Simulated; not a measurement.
# SbTeI and BiTeI side by side

SbTeI and BiTeI in single layers of one structure, both calculated with the LDA functional. They differ in one element alone, Sb and Bi, which stand in one column of the periodic table. Each panel has its zero at its own valence-band top.

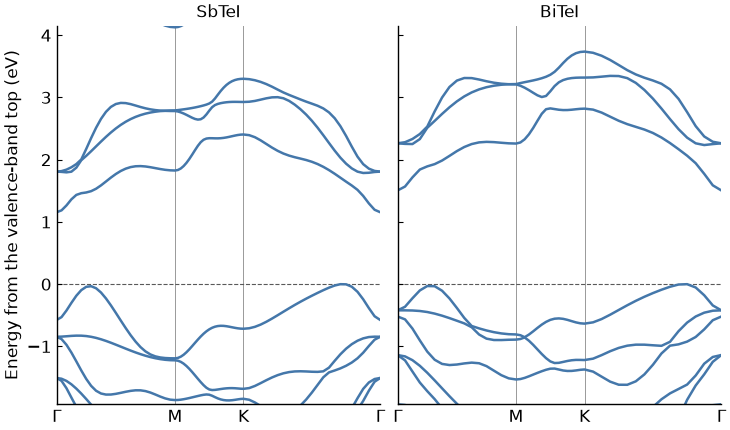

```
compound  a (Å)  gap on the path (eV)      kind                                     valence top  conduction bottom
   SbTeI   4.19                  1.16  indirect  between Γ and K (about 29 % of the way from Γ)                  Γ
   BiTeI   4.28                  1.51  indirect  between Γ and K (about 25 % of the way from Γ)                  Γ
```

From SbTeI to BiTeI the gap rises, from 1.16 to 1.51 eV. Both gaps are indirect on this path. Spin–orbit coupling is left out, which matters most for the heaviest of them.

Run times and hardware (SCF, bands and DOS, LDA, 3 atoms, k-mesh 12×12×1, cutoff 420 eV), on shared hosts:

| formula | hardware | wall time |
| --- | --- | --- |
| SbTeI | 2 threads of Intel Xeon Platinum 8488C (Sapphire Rapids) | 25 s |
| BiTeI | 4 threads of Arm Neoverse V2 | 16 s |
